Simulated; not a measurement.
# How the lattice of Li₃As takes up heat

Li₃As, cubic, space group Pm3̄m (No. 221); a = 4.876 Å. The phonons behind the curve were computed with PBEsol from force constants that density-functional perturbation theory gave on 2 × 2 × 2 wavevectors (a plane-wave cutoff of 420 eV and 8 × 8 × 8 k-points), at the computed lattice constants.

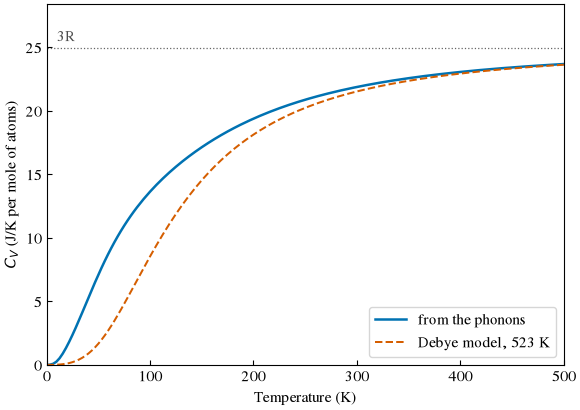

At 300 K the heat capacity is 21.9 J/K per mole of atoms, 88 % of the classical 3R = 24.9. Half of 3R is reached at 88 K and 90 % at 340 K. The highest phonon frequency is 527 cm⁻¹, which corresponds to 758 K: far below that temperature the stiffest modes are hardly excited. The dashed line is a Debye model with 523 K, taken from the second moment of the spectrum. It departs most near 69 K, where it is 6.2 J/K lower than the sum over the computed modes. All of this is harmonic, at constant volume.

The structure was drawn up for calculations; no measured crystal of this kind stands behind it.

Cost of the run (DFPT phonons, PBEsol, Li3As, 4 atoms, k-mesh 8×8×8, cutoff 420 eV, q-mesh 2×2×2): 65 s of wall time on 4 threads of Intel Xeon Platinum 8488C (Sapphire Rapids), shared host.
